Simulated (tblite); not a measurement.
# Geometry relaxation of C$_{6}$H$_{4}$F$_{2}$O

C$_{6}$H$_{4}$F$_{2}$O (2,6-difluorophenol), computed with GFN2-xTB geometry optimisation, gas phase (tblite 0.8.0).

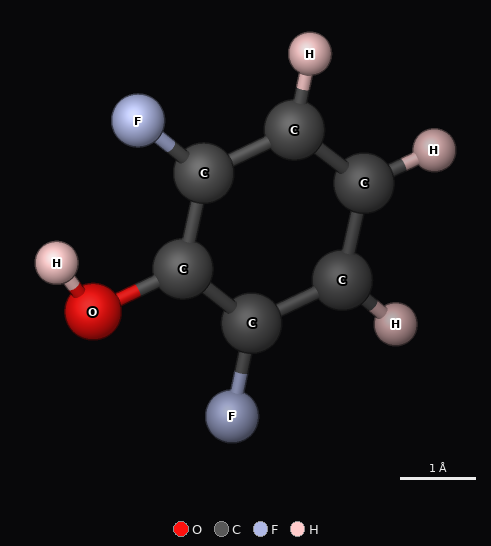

*The input geometry (ball-and-stick view, seen at an oblique angle).*

The input:
```
{"job": {"xc": "GFN2-xTB", "basis": "xTB", "kind": "relax"}, "charge": 0, "multiplicity": 1}
O      1.107900    -1.793400     0.738800
C      0.515100    -0.646600     0.244400
C      0.232600    -0.534100    -1.096400
F      0.510300    -1.537100    -1.937500
C     -0.367700     0.623600    -1.597100
C     -0.670200     1.679100    -0.741900
C     -0.369500     1.569100     0.618100
C      0.226800     0.406100     1.115000
F      0.500100     0.310100     2.421100
H      1.219900    -2.396800    -0.010300
H     -0.592100     0.695600    -2.666400
H     -1.129700     2.584000    -1.120800
H     -0.601300     2.378400     1.318000
```

The first line tells a small driver script what to run in tblite; the rest is the geometry in Å.

Run on 1 CPU thread, shared host.

Launched with:
```bash
OMP_NUM_THREADS=1 python <driver script> task.json out
```

Output:
```
step      E/eV     max force
  0    -772.81571    1.991
  1    -772.88588    0.585
  2    -772.89751    0.296
  3    -772.90280    0.241
  4    -772.90548    0.115
  5    -772.90604    0.095
  6    -772.90647    0.057
  7    -772.90687    0.063
  8    -772.90720    0.048
  9    -772.90732    0.029
 10    -772.90738    0.022
 11    -772.90744    0.025
 12    -772.90754    0.030
 13    -772.90761    0.024
 14    -772.90765    0.017
 15    -772.90767    0.016
 16    -772.90768    0.013
 17    -772.90770    0.012
 18    -772.90771    0.008
 19    -772.90771    0.004
 20    -772.90772    0.004
 21    -772.90772    0.004
 22    -772.90772    0.002
```

Trajectory as extended XYZ (Å, eV, eV/Å), 8 of the 12 frames kept, from step=0 to step=22:
```
13
Properties=species:S:1:pos:R:3:forces:R:3 step=0 energy=-772.81571
O     1.1079   -1.7934    0.7388   -0.3940   0.6390  -0.4400
C     0.5151   -0.6466    0.2444    0.8910  -1.3090   1.2070
C     0.2326   -0.5341   -1.0964   -0.8630   1.6170  -0.4980
F     0.5103   -1.5371   -1.9375    0.1940  -0.4890  -0.1360
C    -0.3677    0.6236   -1.5971   -0.0590   0.1210  -0.2260
C    -0.6702    1.6791   -0.7419    0.2750  -0.4150   0.3460
C    -0.3695    1.5691    0.6181    0.0210  -0.0790   0.1530
C     0.2268    0.4061    1.1150   -0.5300   0.7790  -0.7320
F     0.5001    0.3101    2.4211    0.0350  -0.0760  -0.0580
H     1.2199   -2.3968   -0.0103    0.0760  -0.0810   0.1730
H    -0.5921    0.6956   -2.6664    0.1330  -0.1020   0.5140
H    -1.1297    2.5840   -1.1208    0.0900  -0.2190   0.0530
H    -0.6013    2.3784    1.3180    0.1310  -0.3870  -0.3550
13
Properties=species:S:1:pos:R:3:forces:R:3 step=4 energy=-772.90548
O     1.1009   -1.7853    0.7309   -0.0110   0.0070  -0.0190
C     0.5285   -0.6599    0.2546    0.0180  -0.0380   0.0140
C     0.2151   -0.5023   -1.0947   -0.0260   0.0460  -0.0260
F     0.5134   -1.5380   -1.9249   -0.0070   0.0350   0.0660
C    -0.3726    0.6384   -1.5992    0.0360  -0.0800  -0.0130
C    -0.6650    1.6753   -0.7325   -0.0070   0.0070  -0.0390
C    -0.3713    1.5657    0.6147    0.0170  -0.0490   0.0330
C     0.2176    0.4112    1.0958   -0.0100  -0.0060  -0.0350
F     0.4980    0.3107    2.4065    0.0000   0.0020  -0.0100
H     1.2252   -2.4040   -0.0025    0.0390  -0.0510   0.0500
H    -0.5889    0.6934   -2.6528   -0.0160   0.0310  -0.0180
H    -1.1230    2.5692   -1.1148   -0.0480   0.1040  -0.0050
H    -0.5957    2.3636    1.3040    0.0130  -0.0090   0.0030
13
Properties=species:S:1:pos:R:3:forces:R:3 step=6 energy=-772.90647
O     1.1004   -1.7853    0.7303    0.0150  -0.0290   0.0150
C     0.5292   -0.6608    0.2540   -0.0100  -0.0030   0.0040
C     0.2139   -0.5004   -1.0943    0.0130  -0.0090   0.0200
F     0.5131   -1.5359   -1.9202    0.0090  -0.0380  -0.0190
C    -0.3722    0.6380   -1.5997   -0.0200   0.0340  -0.0280
C    -0.6652    1.6760   -0.7335   -0.0210   0.0340  -0.0240
C    -0.3712    1.5637    0.6141   -0.0150   0.0180  -0.0290
C     0.2173    0.4099    1.0939    0.0060  -0.0110   0.0060
F     0.4976    0.3110    2.4043    0.0070  -0.0050   0.0220
H     1.2277   -2.4074    0.0004    0.0290  -0.0360   0.0330
H    -0.5895    0.6948   -2.6531   -0.0100   0.0190  -0.0210
H    -1.1244    2.5724   -1.1142   -0.0140   0.0390   0.0130
H    -0.5946    2.3620    1.3032    0.0110  -0.0130   0.0090
13
Properties=species:S:1:pos:R:3:forces:R:3 step=10 energy=-772.90738
O     1.1012   -1.7875    0.7320   -0.0060   0.0130   0.0060
C     0.5290   -0.6629    0.2540   -0.0040  -0.0030  -0.0080
C     0.2135   -0.4991   -1.0944   -0.0030  -0.0040  -0.0150
F     0.5135   -1.5375   -1.9185   -0.0080   0.0090  -0.0180
C    -0.3735    0.6406   -1.6021    0.0020  -0.0080   0.0030
C    -0.6675    1.6798   -0.7364    0.0030  -0.0100   0.0060
C    -0.3720    1.5629    0.6110    0.0070  -0.0030   0.0110
C     0.2169    0.4089    1.0928   -0.0010  -0.0020  -0.0090
F     0.4977    0.3111    2.4039   -0.0060   0.0080  -0.0090
H     1.2337   -2.4149    0.0073    0.0090   0.0010   0.0200
H    -0.5912    0.6982   -2.6560    0.0020   0.0030   0.0030
H    -1.1271    2.5794   -1.1119    0.0050  -0.0060   0.0070
H    -0.5922    2.3590    1.3036    0.0010   0.0020   0.0040
13
Properties=species:S:1:pos:R:3:forces:R:3 step=12 energy=-772.90754
O     1.1010   -1.7870    0.7337   -0.0130   0.0210  -0.0070
C     0.5282   -0.6634    0.2528    0.0070  -0.0080   0.0010
C     0.2132   -0.4996   -1.0960   -0.0050  -0.0030  -0.0030
F     0.5128   -1.5376   -1.9216   -0.0120   0.0270   0.0000
C    -0.3740    0.6412   -1.6023    0.0110  -0.0270  -0.0010
C    -0.6677    1.6797   -0.7358    0.0100  -0.0190  -0.0080
C    -0.3716    1.5632    0.6111    0.0040  -0.0110   0.0120
C     0.2167    0.4088    1.0919    0.0010  -0.0110  -0.0120
F     0.4970    0.3120    2.4031    0.0000  -0.0030  -0.0080
H     1.2360   -2.4161    0.0111    0.0050   0.0060   0.0170
H    -0.5912    0.6992   -2.6564    0.0000   0.0060   0.0080
H    -1.1266    2.5792   -1.1104   -0.0070   0.0130  -0.0060
H    -0.5916    2.3585    1.3041   -0.0010   0.0100   0.0080
13
Properties=species:S:1:pos:R:3:forces:R:3 step=16 energy=-772.90768
O     1.1002   -1.7855    0.7357    0.0040  -0.0050   0.0090
C     0.5278   -0.6640    0.2514   -0.0020   0.0030   0.0010
C     0.2125   -0.5004   -1.0971   -0.0010   0.0010   0.0010
F     0.5110   -1.5358   -1.9249    0.0000  -0.0040  -0.0050
C    -0.3741    0.6406   -1.6025   -0.0040   0.0110   0.0040
C    -0.6674    1.6792   -0.7361   -0.0020   0.0070   0.0010
C    -0.3715    1.5628    0.6111   -0.0030   0.0040  -0.0020
C     0.2164    0.4080    1.0904   -0.0010   0.0020   0.0030
F     0.4968    0.3116    2.4015    0.0050  -0.0120   0.0000
H     1.2393   -2.4172    0.0166    0.0020   0.0020   0.0000
H    -0.5914    0.7008   -2.6563    0.0000  -0.0010  -0.0010
H    -1.1266    2.5797   -1.1096    0.0030  -0.0060  -0.0060
H    -0.5907    2.3583    1.3050    0.0010  -0.0030  -0.0050
13
Properties=species:S:1:pos:R:3:forces:R:3 step=18 energy=-772.90771
O     1.1000   -1.7853    0.7367    0.0020   0.0000   0.0010
C     0.5279   -0.6640    0.2514   -0.0050  -0.0010  -0.0020
C     0.2122   -0.5005   -1.0970    0.0010   0.0030  -0.0040
F     0.5104   -1.5352   -1.9258    0.0000  -0.0050   0.0000
C    -0.3741    0.6408   -1.6024   -0.0020   0.0070   0.0030
C    -0.6673    1.6795   -0.7362   -0.0030   0.0020   0.0050
C    -0.3719    1.5628    0.6110    0.0030   0.0020   0.0030
C     0.2161    0.4080    1.0903    0.0000  -0.0010   0.0010
F     0.4973    0.3100    2.4011    0.0000  -0.0030   0.0000
H     1.2400   -2.4170    0.0177    0.0020   0.0000   0.0010
H    -0.5914    0.7011   -2.6561    0.0000  -0.0030  -0.0020
H    -1.1266    2.5796   -1.1104    0.0020  -0.0010  -0.0040
H    -0.5905    2.3583    1.3049   -0.0010   0.0010  -0.0020
13
Properties=species:S:1:pos:R:3:forces:R:3 step=22 energy=-772.90772
O     1.1000   -1.7851    0.7370    0.0000   0.0000  -0.0010
C     0.5274   -0.6642    0.2511    0.0000   0.0010   0.0000
C     0.2121   -0.5004   -1.0974   -0.0010  -0.0010   0.0010
F     0.5102   -1.5354   -1.9261    0.0000   0.0000   0.0010
C    -0.3743    0.6411   -1.6022    0.0000  -0.0020   0.0000
C    -0.6675    1.6797   -0.7359    0.0010  -0.0010  -0.0010
C    -0.3717    1.5629    0.6113   -0.0010   0.0010   0.0000
C     0.2161    0.4079    1.0902   -0.0010   0.0010   0.0000
F     0.4975    0.3092    2.4010    0.0000  -0.0010   0.0000
H     1.2407   -2.4170    0.0183    0.0020   0.0000  -0.0010
H    -0.5914    0.7010   -2.6561    0.0000   0.0000   0.0000
H    -1.1264    2.5796   -1.1109    0.0010   0.0000   0.0010
H    -0.5905    2.3586    1.3048    0.0000   0.0010   0.0010
```

Key numbers:

| quantity | value |
| --- | --- |
| outcome | converged |
| total energy | −772.9077 eV |
| peak memory | 0.18 GiB |

Run time: the GFN2-xTB geometry optimisation behind this (13 atoms in its input) took 0.16 s (wall time) on one thread of Arm Neoverse V1. The machine was shared with other jobs, which can slow a run.
